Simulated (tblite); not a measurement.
# Run report: CH₂BCl₂, frequency calculation

System: CH₂BCl₂, multiplicity 2, SMILES [CH2]B(Cl)Cl.
Method: GFN2-xTB harmonic vibrations, gas phase (tblite 0.8.0).

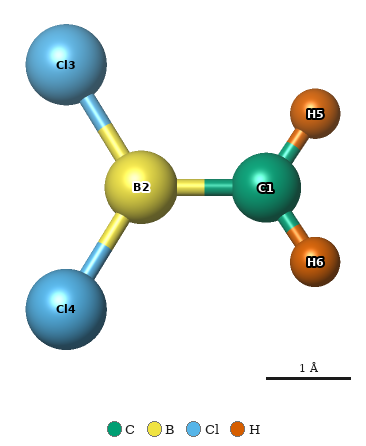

**Figure 1.** The structure as given in the input (ball-and-stick view, seen at a tilt; atoms are numbered from 1 in the order of the input).

### The input
```
{"job": {"kind": "ir", "xc": "GFN2-xTB", "basis": "xTB"}, "charge": 0, "multiplicity": 2}
C     -0.616645    -0.244693    -0.285824
B      0.810441     0.152535    -0.093454
Cl     2.045314    -1.044508     0.182065
Cl     1.289414     1.826561    -0.138019
H     -0.947547    -1.269702    -0.263847
H     -1.404319     0.469572    -0.458674
```

The first line tells a small driver script what to run in tblite; the rest is the geometry in Å.

Launch command:
```bash
OMP_NUM_THREADS=1 python <driver script> task.json out
```

### Output
```
mode    cm-1     km/mol
  1     243.7      3.79
  2     253.9      0.81
  3     333.6      0.01
  4     348.0      2.42
  5     507.0      2.63
  6     636.0     11.52
  7     749.6     42.10
  8     891.7     78.27
  9    1155.6      5.33
 10    1405.0     13.96
 11    3105.1      0.09
 12    3136.9     12.44
ZPE 76.358  H(298)-E 92.200  G(298)-E 0.736 kJ/mol  S 306.77 J/(mol K)
```

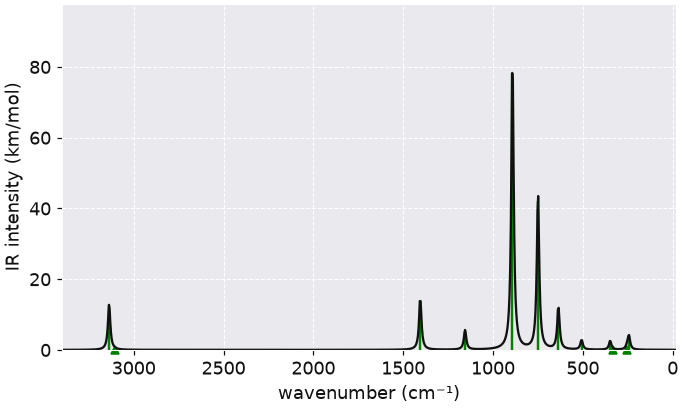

**Figure 2.** Harmonic infrared spectrum, unscaled: sticks (degenerate modes added up, dark ones marked on the axis) with a Lorentzian envelope of 16 cm⁻¹ full width, scaled to the tallest stick. 12 modes from 244 to 3137 cm⁻¹, none imaginary. The strongest line is at 892 cm⁻¹ (78 km/mol). All modes, in cm⁻¹ (km/mol): 244 (3.8), 254 (0.8), 334 (0.0), 348 (2.4), 507 (2.6), 636 (11.5), 750 (42), 892 (78), 1156 (5.3), 1405 (14.0), 3105 (0.1), 3137 (12.4).

### Results in brief

| quantity | value |
| --- | --- |
| outcome | converged |
| total energy | −366.8280 eV |
| zero-point energy | 18.2500 kcal/mol |
| hardware | 1 CPU thread, shared host |
| peak memory | 0.44 GiB |

The GFN2-xTB harmonic vibrations run behind this (6 atoms in its input) took 0.15 s on one thread of Arm Neoverse V1. The machine was shared with other jobs.
